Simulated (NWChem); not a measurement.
## NMR shielding calculation of ZnH₂O

- system: ZnH₂O, SMILES [OH][ZnH]
- method: B3LYP/jorge-DZP, RKS, dispersion D2 (NWChem 7.3.0)

The geometry comes from this level: PBE0-D4/def2-TZVP.

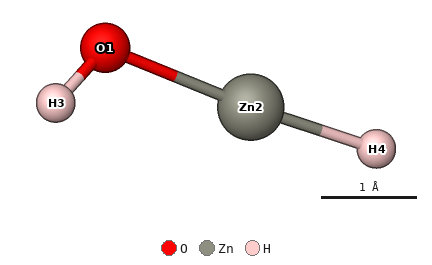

The input geometry (ball-and-stick view, seen at a tilt; atoms are numbered from 1 in the order of the input). Sticks mark near contacts. Bond lengths as drawn: H–O 0.96 Å, H–Zn 1.51 Å and O–Zn 1.77 Å.

Input file
```
start h2ozn
memory total 2200 mb

geometry units angstrom noautosym nocenter noautoz
load format xyz h2ozn.xyz
end

basis spherical bse
* library jorge-DZP
end

dft
xc b3lyp
mult 1
disp vdw 2
grid fine
convergence lshift 2
cgmin
iterations 100
smear 0.02
mulliken
end

property
shielding
end

task dft property
```

File h2ozn.xyz
```
4

O      0.383200    -0.976300     0.546000
Zn     0.072800     0.593300    -0.221100
H     -0.305200    -1.640400     0.498600
H     -0.095300     1.963200    -0.843900
```

Launch command:
```bash
nwchem h2ozn.nw > h2ozn.out
```

Log
```
Northwest Computational Chemistry Package (NWChem) 7.3.0
             --------------------------------------------------------

           Job information
           ---------------

    nwchem branch   = 7.3.0
    use scalapack   = T
    input           = h2ozn.nw
    prefix          = h2ozn.
    data base       = ./h2ozn.db
    status          = startup
    nproc           =        1

           Memory information
           ------------------

    heap     =     72089600 doubles =      550.0 Mbytes
    stack    =     72089597 doubles =      550.0 Mbytes
    global   =    144179200 doubles =     1100.0 Mbytes (distinct from heap & stack)
    total    =    288358397 doubles =     2200.0 Mbytes
    verify   = yes
    hardfail = no

           Directory information
           ---------------------

  0 permanent = .
  0 scratch   = .

                                NWChem Input Module
                                -------------------

 Scaling coordinates for geometry "geometry" by  1.889725989
 (inverse scale =  0.529177249)

                             Geometry "geometry" -> ""
                             -------------------------

 Output coordinates in angstroms (scale by  1.889725989 to convert to a.u.)

  No.       Tag          Charge          X              Y              Z
 ---- ---------------- ---------- -------------- -------------- --------------
    1 O                    8.0000     0.38320000    -0.97630000     0.54600000
    2 Zn                  30.0000     0.07280000     0.59330000    -0.22110000
    3 H                    1.0000    -0.30520000    -1.64040000     0.49860000
    4 H                    1.0000    -0.09530000     1.96320000    -0.84390000

      Atomic Mass
      -----------

      O                 15.994910
      Zn                63.929100
      H                  1.007825

 Effective nuclear repulsion energy (a.u.)      94.5845813700

            Nuclear Dipole moment (a.u.)
            ----------------------------
        X                 Y               Z
 ---------------- ---------------- ----------------
     9.1634702912    19.4857205586    -4.9327517480

            XYZ format geometry
            -------------------
     4
 geometry
 O                     0.38320000    -0.97630000     0.54600000
 Zn                    0.07280000     0.59330000    -0.22110000
 H                    -0.30520000    -1.64040000     0.49860000
 H                    -0.09530000     1.96320000    -0.84390000

 ==============================================================================
                                internuclear distances
 ------------------------------------------------------------------------------
       center one      |      center two      | atomic units |  angstroms
 ------------------------------------------------------------------------------
    2 Zn               |   1 O                |     3.35310  |     1.77438
    3 H                |   1 O                |     1.80977  |     0.95769
    4 H                |   2 Zn               |     2.86140  |     1.51419
 ------------------------------------------------------------------------------
                         number of included internuclear distances:          3
 ==============================================================================

 ==============================================================================
                                 internuclear angles
 ------------------------------------------------------------------------------
        center 1       |       center 2       |       center 3       |  degrees
 ------------------------------------------------------------------------------
    2 Zn               |   1 O                |   3 H                |   117.79
    1 O                |   2 Zn               |   4 H                |   175.98
 ------------------------------------------------------------------------------
                            number of included internuclear angles:          2
 ==============================================================================

 Summary of "ao basis" -> "" (spherical)
 ------------------------------------------------------------------------------
       Tag                 Description            Shells   Functions and Types
 ---------------- ------------------------------  ------  ---------------------
 *                         jorge-DZP                  on all atoms

                              NWChem Property Module
                              ----------------------

  itol2e modified to match energy
  convergence criterion.

                                 NWChem DFT Module
                                 -----------------

                      Basis "ao basis" -> "ao basis" (spherical)
                      -----
  [basis functions not shown]

 Summary of "ao basis" -> "ao basis" (spherical)
 ------------------------------------------------------------------------------
       Tag                 Description            Shells   Functions and Types
 ---------------- ------------------------------  ------  ---------------------
 O                         jorge-DZP                 7       15   4s2p1d
 Zn                        jorge-DZP                17       43   8s6p2d1f
 H                         jorge-DZP                 3        5   2s1p

 Summary of "ao basis" -> "ao basis" (spherical)
 ------------------------------------------------------------------------------
       Tag                 Description            Shells   Functions and Types
 ---------------- ------------------------------  ------  ---------------------
 O                         jorge-DZP                 7       15   4s2p1d
 Zn                        jorge-DZP                17       43   8s6p2d1f
 H                         jorge-DZP                 3        5   2s1p

  Caching 1-el integrals
  itol2e modified to match energy
  convergence criterion.

            General Information
            -------------------
          SCF calculation type: DFT
          Wavefunction type:  closed shell.
          No. of atoms     :     4
          No. of electrons :    40
           Alpha electrons :    20
            Beta electrons :    20
          Charge           :     0
          Spin multiplicity:     1
          Use of symmetry is: off; symmetry adaption is: off
          Maximum number of iterations: 100
          AO basis - number of functions:    68
                     number of shells:    30
          Convergence on energy requested:  1.00D-07
          Convergence on density requested:  1.00D-05
          Convergence on gradient requested:  5.00D-04

              XC Information
              --------------
                         B3LYP Method XC Potential
                     Hartree-Fock (Exact) Exchange  0.200
                        Slater Exchange Functional  0.800 local
                    Becke 1988 Exchange Functional  0.720 non-local
              Lee-Yang-Parr Correlation Functional  0.810
                  VWN I RPA Correlation Functional  0.190 local

             Grid Information
             ----------------
          Grid used for XC integration:  fine
          Radial quadrature: Mura-Knowles
          Angular quadrature: Lebedev.
          Tag              B.-S. Rad. Rad. Pts. Rad. Cut. Ang. Pts.
          ---              ---------- --------- --------- ---------
          O                   0.60       70          10.0       590
          Zn                  1.35      140           9.0       974
          H                   0.35       60          11.0       590
          Grid pruning is: on
          Number of quadrature shells:   330
          Spatial weights used:  Erf1

          Convergence Information
          -----------------------
          Convergence aids based upon iterative change in
          total energy or number of iterations.
          Levelshifting, if invoked, occurs when the
          HOMO/LUMO gap drops below (HL_TOL):  1.00D-02
          DIIS, if invoked, will attempt to extrapolate
          using up to (NFOCK): 10 stored Fock matrices.

                    Damping( 0%)  Levelshifting(2.0)       DIIS
                  --------------- ------------------- ---------------
          dE  on:    start            ASAP                start
          dE off:    2 iters        100 iters           100 iters

          Smearing applied:  0.20D-01 (hartree)

      Screening Tolerance Information
      -------------------------------
          Density screening/tol_rho:  1.00D-11
          AO Gaussian exp screening on grid/accAOfunc:  16
          CD Gaussian exp screening on grid/accCDfunc:  20
          XC Gaussian exp screening on grid/accXCfunc:  20
          Schwarz screening/accCoul:  1.00D-08

 ------------------------------------------------------------------------
 dft_cg_solve:                    cg not ready for SMEAR                    0
 ------------------------------------------------------------------------
 ------------------------------------------------------------------------
  current input line :
    28: task dft property
 ------------------------------------------------------------------------
 ------------------------------------------------------------------------
 A feature requested has not yet been implemented

 ------------------------------------------------------------------------

0:dft_cg_solve:                    cg not ready for SMEAR:Received an Error in Communication
  Errorcode: -1
```

What the run reported

| quantity | value |
| --- | --- |
| outcome | refused by the program |
| basis functions | 68 |
| hardware | 1 thread of Intel Xeon @ 2.60GHz (Ice Lake), 24 GiB of memory available, shared host |

What went wrong

Settings chosen away from the usual ones: level_shift set to 2.0; smear set to 0.02; solver set to cgmin. The program refused the input: “dft_cg_solve:                    cg not ready for SMEAR”

Run time: the NWChem run behind this (4 atoms in its input) lasted 0.55 s of wall time on one thread of Intel Xeon at 2.6 GHz (Ice Lake). The machine was shared, so the time is rough.
